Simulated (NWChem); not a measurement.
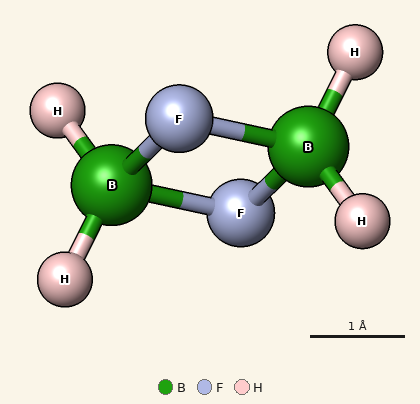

*The structure (ball-and-stick view, seen at a tilt).*

Bond lengths as drawn: B–F 1.54 Å and B–H 1.19 Å.

**Run report: B₂H₄F₂, energy and gradient calculation**

B₂H₄F₂, computed with B3LYP/cc-pVDZ, RKS (NWChem 7.3.0).

The geometry comes from this level: PBE0-D4/def2-TZVP.

Input
```
start b2f2h4
memory stack 880 mb heap 220 mb global 1100 mb
geometry noautosym nocenter noautoz
  B       -0.488000       0.947300      -0.293800
  F        0.637300       0.536000       0.670600
  B        0.488000      -0.947200       0.293900
  F       -0.636800      -0.535900      -0.671100
  H       -0.036000       1.557300      -1.210300
  H       -1.440200       1.308400       0.322000
  H        1.440200      -1.309100      -0.321600
  H        0.035400      -1.556800       1.210300
end
basis "ao basis" spherical bse
  * library cc-pVDZ
end
dft
  xc b3lyp
  grid xfine
  convergence energy 1e-08
  iterations 100
  mulliken
  print low
end
task dft gradient
```

Command:
```bash
nwchem b2f2h4.nw > b2f2h4.out
```

The program's output
```
Northwest Computational Chemistry Package (NWChem) 7.3.0
             --------------------------------------------------------

           Job information
           ---------------

    nwchem branch   = 7.3.0
    use scalapack   = T
    input           = b2f2h4.nw
    prefix          = b2f2h4.
    data base       = ./b2f2h4.db
    status          = startup
    nproc           =        1

           Memory information
           ------------------

    heap     =     28835836 doubles =      220.0 Mbytes
    stack    =    115343361 doubles =      880.0 Mbytes
    global   =    144179200 doubles =     1100.0 Mbytes (distinct from heap & stack)
    total    =    288358397 doubles =     2200.0 Mbytes
    verify   = yes
    hardfail = no

           Directory information
           ---------------------

  0 permanent = .
  0 scratch   = .

                                NWChem Input Module
                                -------------------

 Scaling coordinates for geometry "geometry" by  1.889725989
 (inverse scale =  0.529177249)

                             Geometry "geometry" -> ""
                             -------------------------

 Output coordinates in angstroms (scale by  1.889725989 to convert to a.u.)

  No.       Tag          Charge          X              Y              Z
 ---- ---------------- ---------- -------------- -------------- --------------
    1 B                    5.0000    -0.48800000     0.94730000    -0.29380000
    2 F                    9.0000     0.63730000     0.53600000     0.67060000
    3 B                    5.0000     0.48800000    -0.94720000     0.29390000
    4 F                    9.0000    -0.63680000    -0.53590000    -0.67110000
    5 H                    1.0000    -0.03600000     1.55730000    -1.21030000
    6 H                    1.0000    -1.44020000     1.30840000     0.32200000
    7 H                    1.0000     1.44020000    -1.30910000    -0.32160000
    8 H                    1.0000     0.03540000    -1.55680000     1.21030000

      Atomic Mass
      -----------

      B                 11.009310
      F                 18.998400
      H                  1.007825

 Effective nuclear repulsion energy (a.u.)     118.5006845741

            Nuclear Dipole moment (a.u.)
            ----------------------------
        X                 Y               Z
 ---------------- ---------------- ----------------
     0.0073699314     0.0022676712    -0.0068030136

            XYZ format geometry
            -------------------
     8
 geometry
 B                    -0.48800000     0.94730000    -0.29380000
 F                     0.63730000     0.53600000     0.67060000
 B                     0.48800000    -0.94720000     0.29390000
 F                    -0.63680000    -0.53590000    -0.67110000
 H                    -0.03600000     1.55730000    -1.21030000
 H                    -1.44020000     1.30840000     0.32200000
 H                     1.44020000    -1.30910000    -0.32160000
 H                     0.03540000    -1.55680000     1.21030000

 ==============================================================================
                                internuclear distances
 ------------------------------------------------------------------------------
       center one      |      center two      | atomic units |  angstroms
 ------------------------------------------------------------------------------
    2 F                |   1 B                |     2.90645  |     1.53803
    3 B                |   2 F                |     2.90556  |     1.53756
    4 F                |   1 B                |     2.90574  |     1.53765
    4 F                |   3 B                |     2.90647  |     1.53804
    5 H                |   1 B                |     2.24899  |     1.19012
    6 H                |   1 B                |     2.24892  |     1.19008
    7 H                |   3 B                |     2.24909  |     1.19017
    8 H                |   3 B                |     2.24889  |     1.19006
 ------------------------------------------------------------------------------
                         number of included internuclear distances:          8
 ==============================================================================

 ==============================================================================
                                 internuclear angles
 ------------------------------------------------------------------------------
        center 1       |       center 2       |       center 3       |  degrees
 ------------------------------------------------------------------------------
    2 F                |   1 B                |   4 F                |    88.09
    2 F                |   1 B                |   5 H                |   110.00
    2 F                |   1 B                |   6 H                |   110.00
    4 F                |   1 B                |   5 H                |   110.01
    4 F                |   1 B                |   6 H                |   110.01
    5 H                |   1 B                |   6 H                |   123.15
    1 B                |   2 F                |   3 B                |    91.91
    2 F                |   3 B                |   4 F                |    88.10
    2 F                |   3 B                |   7 H                |   110.02
    2 F                |   3 B                |   8 H                |   110.02
    4 F                |   3 B                |   7 H                |   110.00
    4 F                |   3 B                |   8 H                |   110.00
    7 H                |   3 B                |   8 H                |   123.14
    1 B                |   4 F                |   3 B                |    91.90
 ------------------------------------------------------------------------------
                            number of included internuclear angles:         14
 ==============================================================================

 Summary of "ao basis" -> "" (spherical)
 ------------------------------------------------------------------------------
       Tag                 Description            Shells   Functions and Types
 ---------------- ------------------------------  ------  ---------------------
 *                          cc-pVDZ                   on all atoms

                                 NWChem DFT Module
                                 -----------------

                      Basis "ao basis" -> "ao basis" (spherical)
                      -----
  [basis functions not shown]

 Summary of "ao basis" -> "ao basis" (spherical)
 ------------------------------------------------------------------------------
       Tag                 Description            Shells   Functions and Types
 ---------------- ------------------------------  ------  ---------------------
 B                          cc-pVDZ                  6       14   3s2p1d
 F                          cc-pVDZ                  6       14   3s2p1d
 H                          cc-pVDZ                  3        5   2s1p

  Caching 1-el integrals
   Time after variat. SCF:      0.3

     ---------------------------------------------
      Total Density - Mulliken Population Analysis
     ---------------------------------------------

    Atom       Charge   Shell Charges
 -----------   ------   -------------------------------------------------------
    1 B    5     4.45   2.00  0.64  0.37  1.06  0.28  0.11
    2 F    9     9.33   2.00  0.90  0.98  3.42  2.03  0.00
    3 B    5     4.45   2.00  0.64  0.37  1.06  0.28  0.11
    4 F    9     9.33   2.00  0.90  0.98  3.42  2.03  0.00
    5 H    1     1.11   0.75  0.34  0.01
    6 H    1     1.11   0.75  0.34  0.01
    7 H    1     1.11   0.75  0.34  0.01
    8 H    1     1.11   0.75  0.34  0.01
   Time prior to 1st pass:      0.3

           Memory utilization after 1st SCF pass:
           Heap Space remaining (MW):        0.00                  62
          Stack Space remaining (MW):      115.34           115342756

   convergence    iter        energy       DeltaE   RMS-Dens  Diis-err    time
 ---------------- ----- ----------------- --------- --------- ---------  ------
 d= 0,ls=0.0,diis     1   -251.7931249797 -3.70D+02  1.07D-02  4.71D-01     2.8
 d= 0,ls=0.0,diis     2   -251.8216428040 -2.85D-02  4.19D-03  3.83D-01     5.1
 d= 0,ls=0.0,diis     3   -251.8554213965 -3.38D-02  1.44D-03  3.87D-02     7.4
 d= 0,ls=0.0,diis     4   -251.8581066380 -2.69D-03  5.01D-04  2.28D-03     9.7
 d= 0,ls=0.0,diis     5   -251.8583479569 -2.41D-04  4.00D-05  1.00D-05    11.9
  Resetting Diis
 d= 0,ls=0.0,diis     6   -251.8583494226 -1.47D-06  4.86D-06  8.08D-08    14.2
 d= 0,ls=0.0,diis     7   -251.8583494355 -1.29D-08  6.50D-07  2.43D-09    16.5
 d= 0,ls=0.0,diis     8   -251.8583494354  1.31D-10  3.82D-07  4.81D-09    18.7

         Total DFT energy =     -251.858349435388
      One electron energy =     -581.722393600965
           Coulomb energy =      241.973887009280
    Exchange-Corr. energy =      -30.610527417848
 Nuclear repulsion energy =      118.500684574145

 Numeric. integr. density =       31.999999984196

     Total iterative time =     18.4s

     ---------------------------------------------
      Total Density - Mulliken Population Analysis
     ---------------------------------------------

    Atom       Charge   Shell Charges
 -----------   ------   -------------------------------------------------------
    1 B    5     4.73   2.01  0.60  0.26  1.44  0.27  0.15
    2 F    9     9.14   2.01  0.89  0.99  3.36  1.89  0.00
    3 B    5     4.73   2.01  0.60  0.26  1.44  0.27  0.15
    4 F    9     9.14   2.01  0.89  0.99  3.36  1.89  0.00
    5 H    1     1.06   0.76  0.29  0.01
    6 H    1     1.06   0.76  0.29  0.01
    7 H    1     1.06   0.76  0.29  0.01
    8 H    1     1.06   0.76  0.29  0.01

     -------------------------------------------
      Total Density - Lowdin Population Analysis
     -------------------------------------------

    Atom       Charge   Shell Charges
 -----------   ------   -------------------------------------------------------
    1 B    5     5.19   1.88  0.52  0.34  1.34  0.62  0.48
    2 F    9     8.75   1.92  0.90  0.75  3.20  1.97  0.01
    3 B    5     5.19   1.88  0.52  0.34  1.34  0.62  0.48
    4 F    9     8.75   1.92  0.90  0.75  3.20  1.97  0.01
    5 H    1     1.03   0.64  0.35  0.04
    6 H    1     1.03   0.64  0.35  0.04
    7 H    1     1.03   0.64  0.35  0.04
    8 H    1     1.03   0.64  0.35  0.04

                         DFT ENERGY GRADIENTS

    atom               coordinates                        gradient
                 x          y          z           x          y          z
   1 B      -0.922186   1.790137  -0.555201    0.006726  -0.013096   0.004076
   2 F       1.204322   1.012893   1.267250   -0.007301  -0.006191  -0.007703
   3 B       0.922186  -1.789948   0.555390   -0.006759   0.013139  -0.003991
   4 F      -1.203378  -1.012704  -1.268195    0.007302   0.006168   0.007687
   5 H      -0.068030   2.942870  -2.287135   -0.001920  -0.002401   0.003729
   6 H      -2.721583   2.472517   0.608492    0.003869  -0.001380  -0.002583
   7 H       2.721583  -2.473840  -0.607736   -0.003846   0.001363   0.002548
   8 H       0.066896  -2.941925   2.287135    0.001929   0.002399  -0.003764

 Task  times  cpu:       22.6s     wall:       22.6s
 Total times  cpu:       22.6s     wall:       22.6s
```

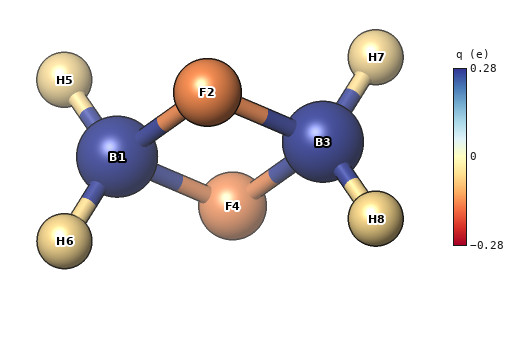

*Mulliken charges, as the colour of each atom (ball-and-stick view, seen at a tilt; atoms are numbered from 1 in the order of the input; Mulliken charges depend strongly on the basis).*

By element: B +0.27, F −0.14 and H −0.06 e.

Key numbers

```csv
quantity,value
outcome,converged
total energy,−251.858349 hartree
largest force,0.787 eV/Å
hardware,"1 thread of Intel Xeon (Granite Rapids), 32 GiB of memory available, shared host"
wall time,23 s
peak memory,0.13 GiB
```
